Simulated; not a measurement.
## Changed inputs in constrained RPA: MnS2 (1T sheet)

Wanted: the sensitivity and cost of U and J for MnS2 (1T sheet).

Method: constrained RPA on LDA, plane waves, PAW.

## Step 1: Starting point

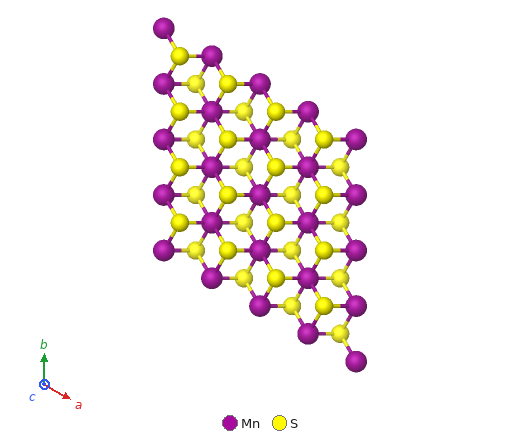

The cell as given, from above (manganese purple, sulfur yellow). 4×4×1 cells are drawn. Some periodic images of atoms are drawn too.

The cell holds 3 atoms: 1 Mn and 2 S. Cell: a = 2.984 Å, b = 2.984 Å, c = 29.382 Å, α = 90.0°, β = 90.0°, γ = 120.0°. Vacuum lies along c.

The structure was relaxed with LDA. The structure was generated from a model, not taken from a measurement. The runs that relaxed it are not among those shown. The program's search for lower electronic states was switched off, so nothing shows that the state found is the lowest. The default PAW set here is soft_2. Its files were made with PBE. The Coulomb interaction is cut off across the vacuum.

## Step 2: Base: Mn t2g + anion p, bands v8 to c1, 6×6×1 mesh, medium accuracy

Constrained RPA screens the interaction with every transition except those inside the target bands, which a later many-body model would treat itself.

input.yaml

```yaml
crystal:
  lattice:
    - [0.0, 2.10986579, 2.10986579]
    - [2.10986579, -2.10986579, 0.0]
    - [16.96351674, 16.96351674, -16.96351674]
  atoms:
    - { symbol: Mn, position: [0.0, 0.0, 0.3197713847] }
    - { symbol: S, position: [0.3333333333, 0.6666666667, 0.3681045804] }
    - { symbol: S, position: [0.6666666667, 0.3333333333, 0.2714381889] }
  periodic: [true, true, false]
kpoints:
  mp_grid: { grid: [9, 9, 1] }
hamiltonian:
  xc: lda
scf:
  occupations: { method: gaussian, width: 0.08 }
  n_extra_bands: 19
  max_iter: 150
  lower_state_search: "off"
output:
  crpa:
    kmesh: [6, 6, 1]
    target_bands: [v8, c1]
    projections:
      - { species: Mn, l: d, shell: 3, orbitals: [dxz, dyz, dxy] }
      - { species: S, l: p, shell: 3 }
  local_orbitals:
    kmesh: [12, 12, 1]
    orbitals:
      - { species: Mn, l: d, shell: 3, orbitals: [dxz, dyz, dxy] }
      - { species: S, l: p, shell: 3 }
    window: { bands: [v8, c1] }
    seedname: lo
```

On the command line:

```bash
$ dft run input.yaml --threads 8 --pin off --max-ram 14745MiB --backend cpu --events-out ev --progress --plain --runs-dir out
```

Numbers of over 12 decimals in the logs are rounded to 6 here.

Output:

```text
scf.n_extra_bands = 19 over 14 filled bands (N_el = 27.0): the run solves 33 bands
Engine: dft, aarch64-unknown-linux-gnu
Pseudopotentials: kind: paw
Pseudopotential: Mn, paw, valence charge 15, recommended cutoff 420 eV (normal), Mn.paw
Pseudopotential: S, paw, valence charge 6, recommended cutoff 420 eV (normal), S.paw
Functional definition: SPW92
  exchange = slater_x
  correlation = pw_c
Crystal: 3 atoms, lattice volume = 226.541 Å³
Basis set: ecut = 420 eV, 4311 PW (Γ)
Bands: 33, of which v1, the nominal top of the filled ones, is band 14 counted from 1 (13 counted from 0)
Symmetry: 12 space group operations
Space group: P-3m1 (ITA 164), of the structure as read, at distance tolerance 6.1e-5 Å
k-points: 12 of 81
Non-local potential: Mn, projectors of the file, l = 0: 3, l = 1: 2, l = 2: 3, l = 3: 1
Non-local potential: S, projectors of the file, l = 0: 2, l = 1: 2, l = 2: 2
PAW form: soft (Blöchl's): semilocal exchange-correlation on the pseudo side does not see the compensation charge
PAW frozen core: Mn, regenerated for the run's functional, and the local potential with it (the file was generated under x = pbe(κ = 0.804, μ = 0.219515), c = pbe(β = 0.066725))
PAW frozen core: S, regenerated for the run's functional, and the local potential with it (the file was generated under x = pbe(κ = 0.804, μ = 0.219515), c = pbe(β = 0.066725))
PAW one-centre angular grid: Mn, 590 points (default); XC on 64 Gauss nodes
PAW one-centre angular grid: S, 110 points (default); XC on 64 Gauss nodes
Initial density: superposition of atomic densities (neutral atoms: chi_scale 0, normalization atom), corrected by the library's trained network
Initial wavefunctions: pseudopotential atomic-orbital guess
Functional: x = slater, c = lda
SCF iter   1: F=—  HF=-5581.541805 eV  |F-HF|=—  |Δ(HF+E_count)|=         —  Δρ=9.46e-3  dr2=2.29e-1  ethr=1.77e-3  ⟨swp⟩=12.7  Hψ=3421  notcnv=0  defer=88
preconditioner: auto → LDOS  [insulator: Δε(μ)=0.100 eV  Ē_g=14.035 eV  σ=0.080 eV  W_gap=0.60  n_scr=16 (ndim 8)  ℏωp=10.8 eV  f_vac=0.769  D(μ)=5.53/eV (n_scr^D=18)  ε∞_Penn≈1.6  β→1.0]
SCF iter   2: F=—  HF=-5581.527506 eV  |F-HF|=—  |Δ(HF+E_count)|=   1.43e-2  Δρ=8.06e-3  dr2=9.69e-2  ethr=8.46e-4  ⟨swp⟩=2.6  Hψ=596  notcnv=0  defer=155
SCF iter   3: F=—  HF=-5581.518887 eV  |F-HF|=—  |Δ(HF+E_count)|=   8.62e-3  Δρ=4.08e-3  dr2=3.13e-2  ethr=3.59e-4  ⟨swp⟩=2.7  Hψ=347  notcnv=0  defer=155
SCF iter   4: F=—  HF=-5581.517820 eV  |F-HF|=—  |Δ(HF+E_count)|=   1.07e-3  Δρ=9.56e-4  dr2=2.95e-3  ethr=1.16e-4  ⟨swp⟩=1.8  Hψ=314  notcnv=0  defer=155
SCF iter   5: F=—  HF=-5581.519418 eV  |F-HF|=—  |Δ(HF+E_count)|=   1.60e-3  Δρ=4.84e-4  dr2=4.43e-4  ethr=1.09e-5  ⟨swp⟩=3.1  Hψ=456  notcnv=0  defer=155
[...]
cRPA screening: q 28/36 (q-point 15)
cRPA screening: q 30/36 (q-point 16)
cRPA screening: q 34/36 (q-point 17)
cRPA screening: q 36/36 (q-point 22)
SCF converged after 10 iterations
Free energy (F): -5581.519649 eV
Harris-Foulkes:  -5581.519649 eV  (|F-HF|=2.00e-10)
Internal energy: -5581.498636 eV  (E = F + TS)
E sigma→0 (E₀):  -5581.509143 eV
Entropy (-TS):   -0.021014 eV (-7.005 meV/atom)
Fermi energy:    -5.348651 eV
--- Per-component energies (eV) ---
  E_band       = -698.296698
  E_kinetic    = 526.882140
  E_local      = -54797.402183  (includes V_loc(G=0)·N_el)
  E_nonlocal   = 301.865381
  E_hartree    = 26950.610138
  E_xc         = -308.424317
  E_vxc        = -324.684502  (∫ρ·V_xc dr)
  E_paw        = -2377.716848  (= ΣΔE_a)
  E_vpaw       = -306.175944  (= ΣTr[D̂ρ^β])
  E_aug_tail   = -0.000007  (compensation charges beyond the density's cutoff)
  E_ewald      = 24121.996712
  E_core_change = 0.690348  (= ΣΔE_core)
  E_smearing   = -0.021014  (= −TS)
  E_closure    = -0.000000  (closes the sum)
  Σ components = -5581.519649   (vs F -5581.519649, Δ=0.00e0)
--- Band table (eV; the first three rows and the last of 12) ---
  k-point 0: bands = [... 10 lower, -6.6963, -6.6963, -6.5433, -4.6094, -4.6094, -2.2158, -2.2158, -0.6618, ... 15 higher]
  k-point 1: bands = [... 10 lower, -7.1869, -6.9186, -6.5966, -4.9795, -4.5447, -3.0181, -2.4386, -0.3921, ... 15 higher]
  k-point 2: bands = [... 10 lower, -7.4040, -7.1954, -6.7831, -5.2223, -4.6794, -3.8301, -2.7155, 0.3384, ... 15 higher]
  k-point 11: bands = [... 10 lower, -8.9035, -8.9035, -5.6959, -5.3964, -5.3964, -3.5995, -3.5995, 1.0526, ... 15 higher]
  the weakly bound empty levels are not read free of the cell's end (no_gap_told)
--- cRPA (band scheme, projected local orbitals): target bands 7..15 (1-based), 9 Wannier function(s), 6×6×1 mesh, 30 bands' worth read of 35 solved, ecut_chi 136.0 eV, v(q+G=0) probe_charge, pair densities all_electron ---
  χ-basis size per q: N_G = 791..827
  window electrons = 15.0000, filled by tetrahedron_uncorrected; constrained ε̄⁻¹(q = 0, 0) head = 0.578867; min gauge Gram eig = 0.2599
  Kanamori averages over each shell's own Wannier functions (sites counted from 0, functions from 1):
  Each shell's averages of U are screened by what lies outside the whole window alone: parameters of one model of all the shells.
    Site 0, 3D, 3 of 5 d orbitals (Wannier functions 1, 2, 3; wannier90's mr 2, 3, 5):
      screened: U = 4.1946 eV, U' = 3.0826 eV, J = 0.5469 eV
      screened, to within: U = 8.7e-3 eV, U' = 8.7e-3 eV, J = 9.7e-4 eV
      bare: V = 19.9990 eV, V' = 18.5346 eV, J = 0.7231 eV
    Site 1, 3P, 3 of 3 p orbitals (Wannier functions 4, 5, 6; wannier90's mr 1, 2, 3):
      screened: U = 3.6662 eV, U' = 2.7999 eV, J = 0.3333 eV
      screened, to within: U = 6.8e-3 eV, U' = 6.8e-3 eV, J = 7.6e-4 eV
      bare: V = 11.6693 eV, V' = 9.9864 eV, J = 0.5510 eV
    Site 2, 3P, 3 of 3 p orbitals (Wannier functions 7, 8, 9; wannier90's mr 1, 2, 3):
      screened: U = 3.6662 eV, U' = 2.7999 eV, J = 0.3333 eV
      screened, to within: U = 6.8e-3 eV, U' = 6.8e-3 eV, J = 7.6e-4 eV
      bare: V = 11.6693 eV, V' = 9.9864 eV, J = 0.5510 eV
  Hermiticity witness max|P − P†| over intra, direct and exchange elements: 1.24e-14 eV (screened), 8.88e-16 eV (bare)
  Reality witness max|Im| over intra, direct and exchange elements: 3.42e-12 eV (screened), 1.22e-11 eV (bare)
```

Elapsed: 2.1 min, on 8 threads of Arm Neoverse V2, shared host; peak memory 2.3 GiB; 16 min of CPU time.

This step gave:

```
U                                                 : 4.195 eV
U prime (inter-orbital)                           : 3.083 eV
J                                                 : 0.5469 eV
bare V                                            : 20.00 eV
bare J                                            : 0.7231 eV
stated bound on U                                 : 0.008632 eV
U over bare V                                     : 0.2097
electrons in the window                           : 15.00
head of the constrained inverse dielectric matrix : 0.5789
least eigenvalue of the projection's overlap      : 0.2599
target functions                                  : 9
bands in the sums                                 : 30
r.m.s. miss of the model bands                    : 0.002919 eV
width of the target bands                         : 8.334 eV
weight of the projected orbitals in the window    : 0.9535
```

On the Mn t2g shell, screening brings the on-site interaction from 20.0 eV down to U = 4.19 eV.

## Step 3: Changed: 9×9×1 mesh

input.yaml: that of step 2 with these lines changed.

```diff
@@ -21,3 +21,3 @@
   crpa:
-    kmesh: [6, 6, 1]
+    kmesh: [9, 9, 1]
     target_bands: [v8, c1]
@@ -26,8 +26 @@
       - { species: S, l: p, shell: 3 }
-  local_orbitals:
-    kmesh: [12, 12, 1]
-    orbitals:
-      - { species: Mn, l: d, shell: 3, orbitals: [dxz, dyz, dxy] }
-      - { species: S, l: p, shell: 3 }
-    window: { bands: [v8, c1] }
-    seedname: lo
```

Output:

```text
[...]
Crystal: 3 atoms, lattice volume = 226.541 Å³
Basis set: ecut = 420 eV, 4311 PW (Γ)
Bands: 33, of which v1, the nominal top of the filled ones, is band 14 counted from 1 (13 counted from 0)
Symmetry: 12 space group operations
[...]
k-points: 12 of 81
[...]
SCF iter   1: F=—  HF=-5581.541805 eV  |F-HF|=—  |Δ(HF+E_count)|=         —  Δρ=9.46e-3  dr2=2.29e-1  ethr=1.77e-3  ⟨swp⟩=12.7  Hψ=3421  notcnv=0  defer=88
[...]
SCF iter  10: F=-5581.519649 eV  HF=-5581.519649 eV  |F-HF|=2.00e-10  |Δ(HF+E_count)|=   6.08e-8  Δρ=8.97e-7  dr2=8.14e-10  ethr=3.70e-10  ⟨swp⟩=18.8  Hψ=3475  notcnv=0
SCF 1 converged in 10 iterations: F = -5581.519649 eV  dr2 = 8.14e-10
[...]
NSCF: frozen V_eff on 12 k-points
[...]
cRPA screening: q 1/81
cRPA screening: q 2/81
cRPA screening: q 6/81 (q-point 3)
cRPA screening: q 10/81 (q-point 4)
cRPA screening: q 14/81 (q-point 5)
[...]
k-point 11: bands = [... 10 lower, -8.9035, -8.9035, -5.6959, -5.3964, -5.3964, -3.5995, -3.5995, 1.0526, ... 15 higher]
  the weakly bound empty levels are not read free of the cell's end (no_gap_told)
[...]
χ-basis size per q: N_G = 791..831
[...]
Site 0, 3D, 3 of 5 d orbitals (Wannier functions 1, 2, 3; wannier90's mr 2, 3, 5):
      screened: U = 4.1456 eV, U' = 3.0283 eV, J = 0.5492 eV
      screened, to within: U = 1.1e-2 eV, U' = 1.1e-2 eV, J = 1.1e-3 eV
      bare: V = 20.0377 eV, V' = 18.5694 eV, J = 0.7250 eV
    Site 1, 3P, 3 of 3 p orbitals (Wannier functions 4, 5, 6; wannier90's mr 1, 2, 3):
      screened: U = 3.5681 eV, U' = 2.7018 eV, J = 0.3328 eV
      screened, to within: U = 6.9e-3 eV, U' = 6.9e-3 eV, J = 7.8e-4 eV
      bare: V = 11.6431 eV, V' = 9.9619 eV, J = 0.5503 eV
    Site 2, 3P, 3 of 3 p orbitals (Wannier functions 7, 8, 9; wannier90's mr 1, 2, 3):
      screened: U = 3.5681 eV, U' = 2.7018 eV, J = 0.3328 eV
      screened, to within: U = 6.9e-3 eV, U' = 6.9e-3 eV, J = 7.8e-4 eV
      bare: V = 11.6431 eV, V' = 9.9619 eV, J = 0.5503 eV
[...]
[key lines of the parts left out:]
SCF converged after 10 iterations
Free energy (F): -5581.519649 eV
Fermi energy:    -5.348651 eV
```

It took 8.7 min on 8 threads; peak memory 2.4 GiB; 67 min of CPU time.

Numbers from this step:

- U: 4.146 eV
- U prime (inter-orbital): 3.028 eV
- J: 0.5492 eV
- bare V: 20.04 eV
- bare J: 0.7250 eV
- stated bound on U: 0.01054 eV
- U over bare V: 0.2069
- electrons in the window: 15.00
- head of the constrained inverse dielectric matrix: 0.5538
- least eigenvalue of the projection's overlap: 0.2599
- target functions: 9
- bands in the sums: 30
- width of the target bands: 8.334 eV
- weight of the projected orbitals in the window: 0.9535

On the Mn t2g shell, screening brings the on-site interaction from 20.0 eV down to U = 4.15 eV.

## Step 4: Changed: accuracy high

input.yaml: that of step 3 with these lines changed.

```diff
@@ -21,3 +21,3 @@
   crpa:
-    kmesh: [9, 9, 1]
+    kmesh: [6, 6, 1]
     target_bands: [v8, c1]
@@ -26 +26,2 @@
       - { species: S, l: p, shell: 3 }
+    accuracy: high
```

Output:

```text
[...]
Crystal: 3 atoms, lattice volume = 226.541 Å³
Basis set: ecut = 420 eV, 4311 PW (Γ)
Bands: 33, of which v1, the nominal top of the filled ones, is band 14 counted from 1 (13 counted from 0)
Symmetry: 12 space group operations
[...]
k-points: 12 of 81
[...]
screened: U = 3.6682 eV, U' = 2.8012 eV, J = 0.3335 eV
      screened, to within: U = 5.1e-4 eV, U' = 5.1e-4 eV, J = 7.0e-5 eV
      bare: V = 11.6693 eV, V' = 9.9864 eV, J = 0.5510 eV
    Site 2, 3P, 3 of 3 p orbitals (Wannier functions 7, 8, 9; wannier90's mr 1, 2, 3):
      screened: U = 3.6682 eV, U' = 2.8012 eV, J = 0.3335 eV
      screened, to within: U = 5.1e-4 eV, U' = 5.1e-4 eV, J = 7.0e-5 eV
      bare: V = 11.6693 eV, V' = 9.9864 eV, J = 0.5510 eV
[...]
[key lines of the parts left out:]
SCF converged after 10 iterations
Free energy (F): -5581.519649 eV
Fermi energy:    -5.348651 eV
```

Wall time 3.2 min (8 threads); peak memory 2.4 GiB; 24 min of CPU time.

Numbers from this step:

```
U                                                 : 4.197 eV
U prime (inter-orbital)                           : 3.085 eV
J                                                 : 0.5471 eV
bare V                                            : 20.00 eV
bare J                                            : 0.7231 eV
stated bound on U                                 : 8.20e-4 eV
U over bare V                                     : 0.2099
electrons in the window                           : 15.00
head of the constrained inverse dielectric matrix : 0.5789
least eigenvalue of the projection's overlap      : 0.2599
target functions                                  : 9
bands in the sums                                 : 30
width of the target bands                         : 8.334 eV
weight of the projected orbitals in the window    : 0.9535
```

On the Mn t2g shell, screening brings the on-site interaction from 20.0 eV down to U = 4.20 eV.

## Step 5: Changed: smooth pair densities

input.yaml: that of step 4 with these lines changed.

```diff
@@ -26,2 +26,2 @@
       - { species: S, l: p, shell: 3 }
-    accuracy: high
+    pair_densities: pseudo
```

Output:

```text
[...]
Crystal: 3 atoms, lattice volume = 226.541 Å³
Basis set: ecut = 420 eV, 4311 PW (Γ)
Bands: 33, of which v1, the nominal top of the filled ones, is band 14 counted from 1 (13 counted from 0)
Symmetry: 12 space group operations
[...]
k-points: 12 of 81
[...]
screened, sum over states alone: U = 4.0676 eV, U' = 2.9742 eV, J = 0.4228 eV
      bare: V = 11.6693 eV, V' = 9.9864 eV, J = 0.5510 eV
    Site 2, 3P, 3 of 3 p orbitals (Wannier functions 7, 8, 9; wannier90's mr 1, 2, 3):
      screened: U = 3.6714 eV, U' = 2.7998 eV, J = 0.3359 eV
      screened, to within: U = 9.5e-3 eV, U' = 9.5e-3 eV, J = 8.6e-4 eV
      screened, sum over states alone: U = 4.0676 eV, U' = 2.9742 eV, J = 0.4228 eV
      bare: V = 11.6693 eV, V' = 9.9864 eV, J = 0.5510 eV
[...]
[key lines of the parts left out:]
SCF converged after 10 iterations
Free energy (F): -5581.519649 eV
Fermi energy:    -5.348651 eV
```

The job ended after 1.8 min (8 threads; peak memory 2.2 GiB).

This step gave:

| Quantity | Value |
| --- | --- |
| U | 4.230 eV |
| U prime (inter-orbital) | 3.074 eV |
| J | 0.5684 eV |
| bare V | 20.00 eV |
| bare J | 0.7231 eV |
| stated bound on U | 0.01237 eV |
| U over bare V | 0.2115 |
| electrons in the window | 15.00 |
| head of the constrained inverse dielectric matrix | 0.5790 |
| least eigenvalue of the projection's overlap | 0.2599 |
| target functions | 9 |
| bands in the sums | 30 |
| width of the target bands | 8.334 eV |
| weight of the projected orbitals in the window | 0.9535 |

On the Mn t2g shell, screening brings the on-site interaction from 20.0 eV down to U = 4.23 eV.

(Continued in part 2 of 2.)

[Paths, hosts, dates, memory and timing lines, banners, echoed tables and standing remarks are left out of the program output.]

[Logs are printed without paths, hosts, clocks, repeated set-up lines and the standing remarks that a program may print on its own settings, such as how far it seeks lower states.]

[Runs of the session that timed out or met a known fault of the program may be left out.]

[Hosts, paths, dates, database ids (printed as entryN), source tags and the programs' standing remarks are cut or masked in the printed files.]
